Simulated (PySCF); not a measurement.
C4H18N6Si4 ((MeSi)4NH6 adamantane)

Input

```
{"job": {"kind": "nmr", "xc": "PBE0", "basis": "pcSseg-1"}, "charge": 0, "multiplicity": 1}
Si     1.131105    -0.201821    -1.421294
C      2.240817    -0.458138    -2.893793
N      1.354444     1.345176    -0.637187
Si     0.328816     1.637053     0.757003
C      0.658999     3.283901     1.558992
N     -1.315268     1.510538     0.165118
Si    -1.694924    -0.039782    -0.574822
C     -3.477671    -0.127764    -1.106116
N     -0.567809    -0.229602    -1.901664
N     -1.323169    -1.321516     0.587743
Si     0.325637    -1.297161     1.192997
C      0.623339    -2.647313     2.440724
N      1.401055    -1.424101    -0.188194
N      0.618187     0.302389     1.859251
H      3.296620    -0.399179    -2.590100
H      2.071320    -1.443738    -3.356094
H      2.052001     0.307164    -3.662156
H      1.305342     2.102760    -1.318889
H      0.431840     4.109517     0.867213
H      0.035544     3.406971     2.458187
H      1.714625     3.367718     1.859243
H     -2.034187     1.844381     0.804002
H     -3.701814    -1.104840    -1.560941
H     -3.694791     0.660839    -1.841993
H     -4.157381     0.006101    -0.249521
H     -0.822206    -1.010998    -2.504702
H     -2.026062    -1.443493     1.315674
H      1.676522    -2.660069     2.761060
H     -0.003801    -2.497834     3.333364
H      0.381520    -3.633353     2.014742
H      1.510951    -2.364203    -0.563490
H      1.516218     0.372196     2.337221
```

Launched as:

```sh
OMP_NUM_THREADS=2 python probes_run.py task.json out
```

Geometry: PBE0-D3(BJ)/def2-SVP.

These are results of PBE0/pcSseg-1, SCF density, gas phase, non-relativistic in PySCF 2.14.0, not measurements.

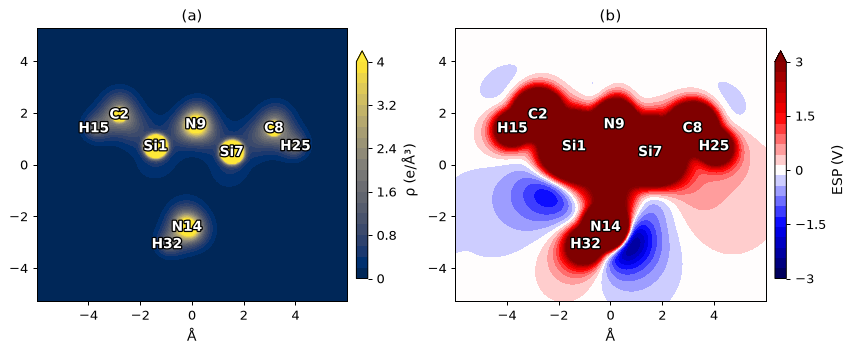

Figure 1. (a) electron density; (b) molecular electrostatic potential on the plane of atoms C8, Si7 and N9.

**What do the fields say about this system?**

- The section cuts through Si, C, N and H sites.
- Si–N (1.77 Å): ρ at the midpoint is about 1 e/Å³.
- C–Si (1.86 Å): ρ is about 0.99 e/Å³ halfway.
- N–H (1.02 Å): ρ at the midpoint is about 2.7 e/Å³.
- C–H (1.10 Å): ρ is about 1.9 e/Å³ halfway.
- In this plane, outside the dense part of the molecule, the potential is most negative (−2.4 V) near N14.

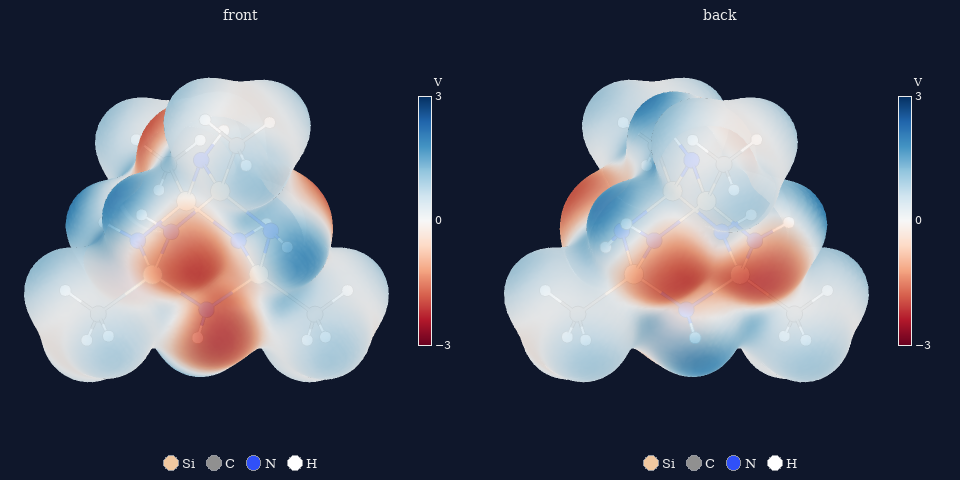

Figure 2. The electrostatic potential painted on the density surface at 0.004 e/bohr³, seen from the front and from behind; red is negative and blue positive.

**Where is the surface potential most negative and most positive?**

The most negative region (about −2.0 V) lies over N3, N6, N9 and N13, the most positive (about +1.9 V) over H22, H26, H27 and H31.

**What dipole moment does the calculation give?**

Its dipole moment is 1.15 D.

The PBE0/pcSseg-1 NMR shielding run behind this (32 atoms in its input) took 2.2 min (wall time) on 2 threads of Intel Xeon 6975P-C, with a peak memory of 2.9 GiB. The host was shared, so the time is rough.
